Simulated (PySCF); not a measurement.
C7H8FN (SMILES CNc1cccc(F)c1)

```yaml
atoms:
  - { symbol: C, position_ang: [-2.5737, 0.6486, -0.0554] }
  - { symbol: N, position_ang: [-1.6003, -0.3385, -0.4496] }
  - { symbol: C, position_ang: [-0.2764, -0.2536, -0.1032] }
  - { symbol: C, position_ang: [0.5598, -1.3602, -0.3020] }
  - { symbol: C, position_ang: [1.9058, -1.2952, -0.0131] }
  - { symbol: C, position_ang: [2.4712, -0.1303, 0.4828] }
  - { symbol: C, position_ang: [1.6382, 0.9544, 0.6734] }
  - { symbol: F, position_ang: [2.1605, 2.1058, 1.1580] }
  - { symbol: C, position_ang: [0.2863, 0.9219, 0.3981] }
  - { symbol: H, position_ang: [-2.6321, 0.7710, 1.0331] }
  - { symbol: H, position_ang: [-2.3229, 1.6127, -0.5002] }
  - { symbol: H, position_ang: [-3.5507, 0.3468, -0.4260] }
  - { symbol: H, position_ang: [-1.9492, -1.2764, -0.5686] }
  - { symbol: H, position_ang: [0.1332, -2.2748, -0.6881] }
  - { symbol: H, position_ang: [2.5285, -2.1627, -0.1723] }
  - { symbol: H, position_ang: [3.5200, -0.0608, 0.7187] }
  - { symbol: H, position_ang: [-0.3052, 1.8034, 0.5778] }
```

Geometry: GFN2-xTB.

Theory: B3LYP/def2-SVPD, SCF density, gas phase (PySCF).

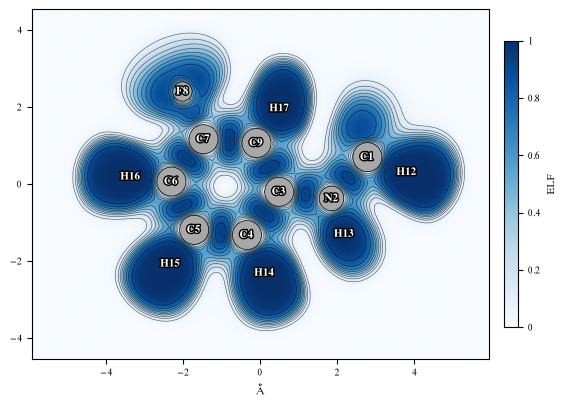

Figure 1. ELF on the plane of atoms C3, C9 and H17. Grey discs cover the atomic cores.

**What does the map show?**

- Atoms in the plane: C, N, F and H.
- C–F (1.35 Å): the ELF peaks at about 0.85 between the atoms: a shared but strongly polarised pair.
- C–N (1.37 Å): the ELF peaks at about 0.95 between the atoms, as expected for a covalent bond.
- C–C (1.38 Å): the ELF peaks at about 0.95 between the atoms (a covalent bond).
- N–H (1.01 Å): the ELF climbs to about 1 towards the hydrogen, as it does in any bond to H; a covalent bond by its length.
- C–N (1.44 Å): the ELF peaks at about 0.95 between the atoms, as expected for a shared electron pair.
- The ELF also peaks beside F8, away from the bonds: lone-pair regions.

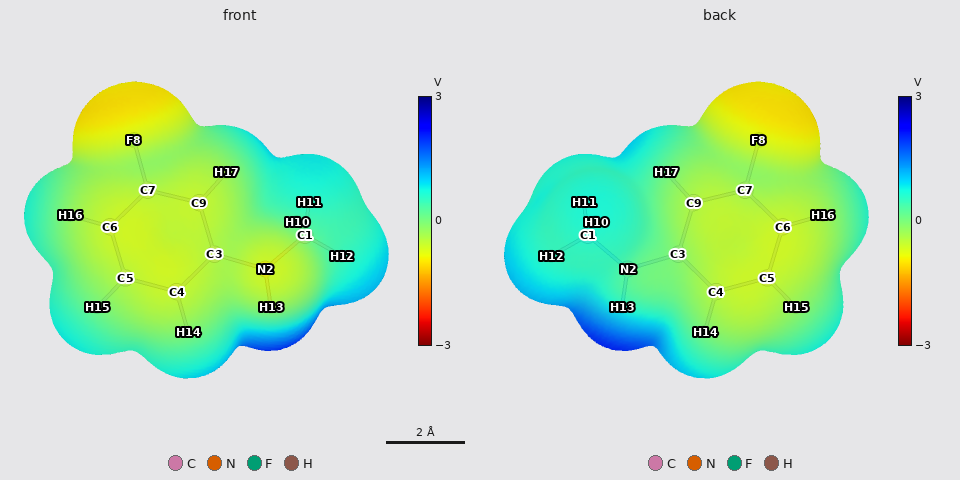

Figure 2. The molecular electrostatic potential painted on the density surface at 0.002 e/bohr³, seen from the front and from behind; red is negative and blue positive.

**Describe the electrostatic potential map.**

The most negative region (about −1.0 V, or −23 kcal/mol for a unit charge) lies over F8, the most positive (about +2.0 V, or +46 kcal/mol for a unit charge) over H13.

**What dipole moment does the calculation give?**

Its dipole moment is 3.24 D.

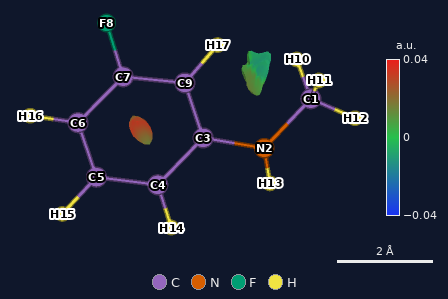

Figure 3. Non-covalent interaction (NCI) plot: the surface where the reduced density gradient is 0.6, for densities under 0.05 a.u., coloured by sign(λ₂)ρ; seen at a tilt.

**What holds or crowds the atoms apart from the covalent bonds?**

Near H17, H11 and C1: mostly steric crowding (olive to red); inside the ring or cage of C3, C4, C5, C6, C7 and C9: steric crowding (red).

Timing: the TDDFT B3LYP/def2-SVPD run behind this (17 atoms in its input) needed 49 s of wall time on one thread of Arm Neoverse V2, with a peak memory of 0.98 GiB. The host was shared, so the time is rough.
